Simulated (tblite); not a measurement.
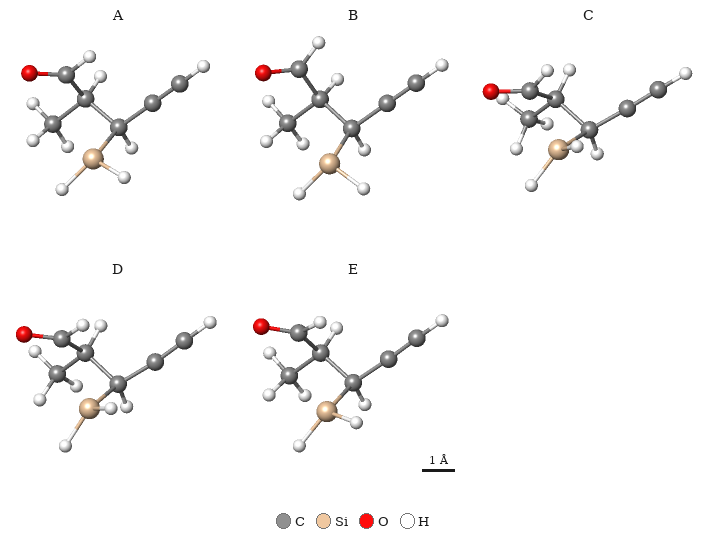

5 geometries from one relaxation of C₆H₉OSi (multiplicity 2), in shuffled order. A ball-and-stick model, seen at a tilt.

Method: tblite 0.8.0, GFN2-xTB geometry optimisation, gas phase. 

Question: Order the frames from highest to lowest energy.

Answer: B, A, E, D, C. They are steps 0, 28, 54, 68, 129, at +0.351 eV, +0.146 eV, +0.084 eV, +0.034 eV relative to the last. The atom that moves furthest after the best rigid fit is an H atom (1.67 Å). Largest moves by element: H 1.67 Å, C 0.80 Å, O 0.64 Å, Si 0.49 Å. Some distances before and after: C–Si 3.375 → 2.226 Å, C–Si 2.947 → 2.606 Å, H–Si 1.488 → 1.455 Å, C–C 1.474 → 1.442 Å. Among the angles between lasting bonds that change: Si–C–C 116.9° → 96.9°, Si–C–H 104.8° → 115.2°, C–C–C 111.8° → 101.4°. Among other motions, torsion angles change about C–C by about 30°. After 129 geometry steps the energy has fallen by 0.351 eV.

Time and hardware: the GFN2-xTB geometry optimisation behind this (17 atoms in its input) took 1.3 s of wall time on one thread of Intel Xeon Platinum 8488C, with a peak memory of 0.18 GiB. The host was shared, so the time is rough.
